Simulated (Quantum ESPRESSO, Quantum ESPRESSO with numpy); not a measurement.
# Carriers in KNaF2 (invented, alpha-NaFeO2 type), part 7 of 7

How do electrons and holes move in KNaF2 (invented, alpha-NaFeO2 type)? Find the band edges, their curvature and the transport coefficients against doping.

Quantum ESPRESSO 7.5; DFT PBEsol, scalar-relativistic, plane waves, GBRV ultrasoft pseudopotentials.

So far. Step 6 (Bands along a path): On this path the gap is direct, 6.07 eV, with the valence top at Γ and the conduction bottom at Γ. Step 9 (Effective masses): The refined gap is 6.066 eV, within a few meV of the value on the ground-state mesh.

**10. Boltzmann transport at constant relaxation time**

The bands are interpolated by star functions and summed on a fine mesh. With rigid bands and one relaxation time τ, the Seebeck coefficient is free of τ and the conductivities scale with it.

This step: DFT PBEsol, scalar-relativistic, plane waves, GBRV ultrasoft pseudopotentials (Quantum ESPRESSO with numpy post-processing).

This step gave:

- hole density-of-states mass at 300 K: 7.58 m_e, all valleys
- electron density-of-states mass at 300 K: 0.543 m_e, all valleys; rough where light
- gap used: 6.066 eV

Rigid bands, constant relaxation time; rows that the mesh does not resolve are left out; y agrees with x. Transport, by row, the first 40 of 48 rows:

```
T (K)  doping (cm^-3, + holes)  mu - E_VBM (eV)  S x (uV/K)  S z (uV/K)  sigma/tau x (1/(Ω m s))  sigma/tau z (1/(Ω m s))  kappa_e/tau x (W/(m K s))  kappa_e/tau z (W/(m K s))  S² sigma/tau x (W/(m K² s))  S² sigma/tau z (W/(m K² s))  R_H, B along z (cm³/C)  Lorenz number (1e-8 V²/K²)  conductivity mass (m_e)  minority/majority carriers  mean S with tau ~ 1/DOS (uV/K)
  300                 -1.00e21            6.685       -18.1       -16.8                  4.52e19                  4.28e19                    3.31e14                    3.11e14                      1.47e10                      1.21e10                -0.00625                        2.44                    0.635                   2.60e-113                            -8.9
  300                 -3.00e20            6.354       -37.5       -37.6                  1.45e19                  1.39e19                    1.04e14                    9.94e13                      2.04e10                      1.96e10                 -0.0208                        2.38                     0.59                   3.10e-107                           -23.4
  300                 -1.00e20            6.205       -73.5       -73.4                  5.04e18                  4.83e18                    3.40e13                    3.26e13                      2.73e10                      2.60e10                 -0.0625                        2.25                    0.567                   3.00e-104                             -48
  300                 -3.00e19            6.121      -140.5      -141.6                  1.56e18                  1.48e18                    9.52e12                    9.06e12                      3.07e10                      2.97e10                  -0.208                        2.04                    0.552                   2.60e-102                          -103.1
  300                 -1.00e19            6.075      -221.5      -222.6                  5.22e17                  4.96e17                    3.02e12                    2.87e12                      2.56e10                      2.46e10                  -0.625                        1.93                    0.549                   4.50e-101                          -178.5
  300                 -3.00e18            6.038      -319.9      -321.1                  1.57e17                  1.49e17                    8.84e11                    8.41e11                      1.61e10                      1.53e10                   -2.09                        1.88                    0.547                   6.40e-100                          -274.2
  300                 -1.00e18            6.008        -413      -414.2                  5.24e16                  4.96e16                    2.92e11                    2.78e11                       8.95e9                       8.52e9                   -6.26                        1.86                    0.547                    6.20e-99                          -366.4
  300                 -1.00e17            5.947      -610.7      -611.9                  5.25e15                  4.96e15                    2.91e10                    2.77e10                       1.96e9                       1.86e9                   -62.6                        1.85                    0.547                    6.40e-97                          -563.7
  300                  1.00e17           0.2214        1030        1022                  3.89e14                  5.40e14                     2.81e9                     4.67e9                       4.13e8                       5.64e8                    75.2                         2.6                     6.41                    6.40e-97                           860.1
  300                  1.00e18           0.1619       831.8       823.9                  3.89e15                  5.40e15                    2.81e10                    4.67e10                       2.69e9                       3.67e9                    7.52                         2.6                     6.41                    6.40e-99                           661.7
  300                  3.00e18           0.1334       737.2       729.3                  1.17e16                  1.62e16                    8.43e10                    1.40e11                       6.34e9                       8.61e9                    2.51                         2.6                     6.41                   7.20e-100                           567.2
  300                  1.00e19           0.1023       633.7         626                  3.89e16                  5.39e16                    2.81e11                    4.66e11                      1.56e10                      2.11e10                   0.752                         2.6                     6.42                   6.40e-101                           463.8
  300                  3.00e19           0.0737       539.6       532.6                  1.16e17                  1.61e17                    8.39e11                    1.39e12                      3.39e10                      4.57e10                   0.251                        2.59                     6.44                   7.10e-102                           370.1
  300                  1.00e20            0.042       438.1       433.1                  3.86e17                  5.30e17                    2.76e12                    4.51e12                      7.42e10                      9.94e10                  0.0757                        2.57                     6.49                   6.30e-103                           269.8
  300                  3.00e20           0.0122         349       348.9                  1.14e18                  1.54e18                    8.02e12                    1.27e13                      1.39e11                      1.88e11                  0.0256                         2.5                     6.62                   6.60e-104                           184.3
  300                  1.00e21           -0.023       260.2       269.4                  3.66e18                  4.84e18                    2.44e13                    3.57e13                      2.48e11                      3.51e11                 0.00799                        2.31                     6.95                   5.10e-105                           106.8
  600                 -1.00e21            6.681         -35       -33.7                  4.51e19                  4.25e19                    6.45e14                    6.06e14                      5.53e10                      4.83e10                -0.00624                        2.38                    0.636                    2.60e-56                           -18.6
  600                 -3.00e20            6.347       -73.2       -72.9                  1.44e19                  1.38e19                    1.95e14                    1.86e14                      7.73e10                      7.36e10                 -0.0208                        2.25                    0.594                    5.50e-53                           -47.2
  600                 -1.00e20             6.19      -132.1      -132.2                  4.98e18                  4.77e18                    6.18e13                    5.91e13                      8.69e10                      8.34e10                 -0.0625                        2.07                    0.574                    3.50e-51                           -94.9
  600                 -3.00e19            6.087      -218.8      -219.2                  1.52e18                  1.46e18                    1.77e13                    1.68e13                      7.28e10                      6.99e10                  -0.208                        1.93                    0.564                    8.40e-50                            -174
  600                 -1.00e19            6.018      -307.9      -308.6                  5.10e17                  4.87e17                    5.76e12                    5.49e12                      4.84e10                      4.64e10                  -0.625                        1.88                    0.561                    9.60e-49                          -260.4
  600                 -3.00e18            5.952      -409.7      -410.4                  1.53e17                  1.46e17                    1.71e12                    1.63e12                      2.57e10                      2.47e10                   -2.08                        1.86                     0.56                    1.20e-47                          -361.1
  600                 -1.00e18            5.893      -503.8      -504.5                  5.12e16                  4.88e16                    5.70e11                    5.43e11                      1.30e10                      1.24e10                   -6.25                        1.86                    0.559                    1.10e-46                          -454.9
  600                 -1.00e17            5.774      -701.9      -702.7                  5.12e15                  4.88e15                    5.69e10                    5.42e10                       2.52e9                       2.41e9                   -62.5                        1.85                    0.559                    1.10e-44                          -652.9
  600                  1.00e17           0.5397        1146        1150                  2.71e14                  3.83e14                     2.11e9                     2.89e9                       3.56e8                       5.06e8                    83.8                        1.28                     9.13                    1.10e-44                            1030
  600                  1.00e18           0.4206       947.5       951.4                  2.71e15                  3.83e15                    2.11e10                    2.89e10                       2.44e9                       3.46e9                    8.38                        1.28                     9.13                    1.10e-46                           831.2
  600                  3.00e18           0.3638       852.9       856.7                  8.14e15                  1.15e16                    6.31e10                    8.66e10                       5.92e9                       8.43e9                    2.79                        1.28                     9.13                    1.20e-47                           736.5
  600                  1.00e19           0.3015       749.1         753                  2.71e16                  3.83e16                    2.10e11                    2.89e11                      1.52e10                      2.17e10                   0.838                        1.28                     9.13                    1.10e-48                           632.9
  600                  3.00e19           0.2447       654.5       658.4                  8.14e16                  1.15e17                    6.31e11                    8.65e11                      3.49e10                      4.97e10                   0.279                        1.28                     9.14                    1.20e-49                           538.4
  600                  1.00e20           0.1823       550.9       554.8                  2.71e17                  3.82e17                    2.10e12                    2.87e12                      8.22e10                      1.18e11                  0.0838                        1.28                     9.15                    1.10e-50                           435.4
  600                  3.00e20            0.125       456.8       460.7                  8.10e17                  1.14e18                    6.25e12                    8.54e12                      1.69e11                      2.42e11                   0.028                        1.27                     9.18                    1.20e-51                           342.9
  600                  1.00e21           0.0612       354.6       358.7                  2.66e18                  3.76e18                    2.04e13                    2.76e13                      3.35e11                      4.84e11                 0.00839                        1.25                      9.3                    1.00e-52                           246.3
  900                 -1.00e21            6.675       -51.9       -50.5                  4.49e19                  4.22e19                    9.34e14                    8.80e14                      1.21e11                      1.08e11                -0.00624                        2.31                     0.64                    3.50e-37                           -28.6
  900                 -3.00e20            6.334      -104.6        -104                  1.43e19                  1.37e19                    2.76e14                    2.62e14                      1.57e11                      1.48e11                 -0.0208                        2.13                    0.598                    9.40e-35                           -70.9
  900                 -1.00e20            6.163      -175.7      -175.5                  4.91e18                  4.70e18                    8.78e13                    8.36e13                      1.52e11                      1.45e11                 -0.0625                        1.98                    0.582                    2.60e-33                          -133.2
  900                 -3.00e19            6.036      -269.3      -269.4                  1.49e18                  1.43e18                    2.56e13                    2.43e13                      1.08e11                      1.04e11                  -0.208                         1.9                    0.574                    4.40e-32                          -221.9
  900                 -1.00e19            5.941      -360.9        -361                  5.00e17                  4.78e17                    8.42e12                    8.01e12                      6.51e10                      6.23e10                  -0.625                        1.87                    0.572                    4.50e-31                          -311.7
  900                 -3.00e18            5.844      -463.5      -463.7                  1.50e17                  1.44e17                    2.52e12                    2.39e12                      3.23e10                      3.09e10                   -2.08                        1.86                    0.571                    5.20e-30                          -413.8
  900                 -1.00e18            5.758      -557.8        -558                  5.01e16                  4.79e16                    8.38e11                    7.96e11                      1.56e10                      1.49e10                   -6.25                        1.85                    0.571                    4.80e-29                          -507.9
  900                 -1.00e17            5.579      -756.1      -756.3                  5.01e15                  4.79e15                    8.37e10                    7.96e10                       2.86e9                       2.74e9                   -62.5                        1.85                    0.571                    4.80e-27                          -706.1
```

Mean of the diagonal. Table of Seebeck coefficient by p-type doping:

```csv
p-type doping (cm^-3),300 K (μV/K),600 K (μV/K),900 K (μV/K)
1.0e17,1028,1147,1185
1.0e18,829,949,986
3.0e18,735,854,892
1.0e19,631,750,788
3.0e19,537,656,693
1.0e20,436,552,590
3.0e20,349,458,495
1.0e21,263,356,391
```

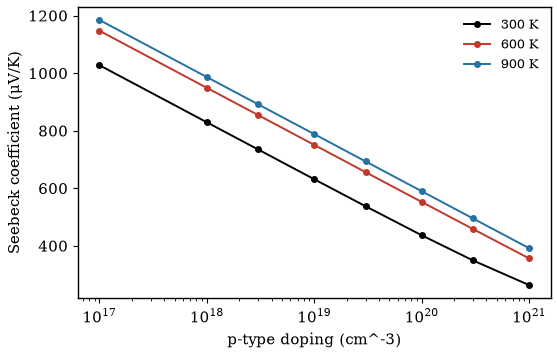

Seebeck coefficient, plotted against p-type doping.

The density of states has structure finer than the step of the table below, so its rows give means over 0.5 eV, whole bins alone (the curve runs from -1.5 to 7.54 eV). Peaks (eV: height): -1.02: 13.3, -0.18: 25.2.

Table of density of states by energy, zero at the valence-band maximum; means over each step:

```csv
energy (eV),density of states (states/eV/cell)
-1.0,5.69
-0.5,11.6
0.0,6.70
0.5,0
1.0,0
1.5,0
2.0,0
2.5,0
3.0,0
3.5,0
4.0,0
4.5,0
5.0,0
5.5,0
6.0,0.0181
6.5,0.127
7.0,0.218
```

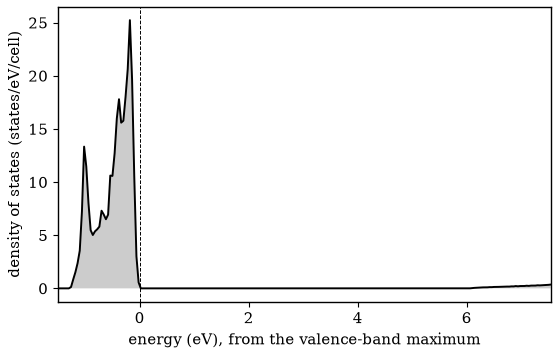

Density of states against energy.

Settings: bands on 12×12×12 points, 1087 star functions (5 a point), sums on 81×81×81; no shift of the gap.

The thermal density-of-states mass of electrons, 0.54 mₑ, agrees with 0.54 mₑ from the curvature and the valley count.

**11. What came out**

```
gap                                                      : 6.066 eV, direct
valence-band maximum                                     : Γ
conduction-band minimum                                  : Γ
electron masses (mₑ)                                     : 0.533, 0.535, 0.557
hole masses (mₑ)                                         : 1.26, 4.84, 4.84
Seebeck coefficient at 300 K, n-type 1e19 cm⁻³ (x, y, z) : -222, -222, -223 µV/K
Seebeck coefficient at 300 K, p-type 1e19 cm⁻³ (x, y, z) : 634, 634, 626 µV/K
```

What this shows: KNaF2 (invented, alpha-NaFeO2 type) has a direct gap of 6.07 eV at this level, from Γ to Γ, with conductivity masses of 0.54 mₑ (from the curvature) for electrons and 2.5 mₑ for holes. The conduction valley is nearly isotropic. At 1e20 cm⁻³ and 300 K the power factor over τ is larger for holes, by a factor of 3.1; equal relaxation times are assumed, which favours heavy bands. Between 1e17 and 1e18 cm⁻³ the Seebeck coefficient of holes falls by 198 µV/K, the (k/e) ln 10 = 198 µV/K a decade of a non-degenerate gas. At 300 K and 1e18 cm⁻³ the holes give a Lorenz number of 2.60e-8 V²/K², against 1.86e-8 for one parabolic band: non-parabolic or further bands raise it, and so does an edge that the interpolation resolves poorly, so the value is rough. Holes this heavy tend to trap themselves as small polarons, for which band transport fails. Holes in wide-gap halides tend to trap themselves and hop, and such crystals are hard to dope, so the p-type rows are formal. Semilocal functionals usually give gaps that are too small, and light masses that are too light along with them. The structure was built on a prototype and is not known to exist; its stability against other structures was not tested.

Measured cost of this study's runs, whether or not they are used above (Quantum ESPRESSO's pw.x, PBEsol, KNaF2, 4 atoms, cutoff 45 Ry), all on 4 MPI ranks of Intel Xeon Platinum 8375C at 2.90GHz (Ice Lake), shared host:

| run | k-mesh | dense mesh | runs | wall time |
| --- | --- | --- | --- | --- |
| SCF | 6×6×6 | – | 2 | 12 to 16 s each |
| cell relaxation | 6×6×6 | – | 1 | 2.9 min |
| states at fixed density | 12×12×12 | 12×12×12 | 1 | 60 s |
| bands at fixed density | – | – | 4 | 7.9 to 53 s each |

Each time is that of one step. Some steps read the files of earlier runs, which need not all be listed here.

[Launcher and loader lines and one remark on files are left out of these logs.]

[Logs are printed without paths, hosts, clocks, repeated set-up lines and the standing remarks that a program may print on its own settings, such as how far it seeks lower states.]

[Hosts, paths, dates, database ids (printed as entryN), source tags and the programs' standing remarks are cut or masked in the printed files.]
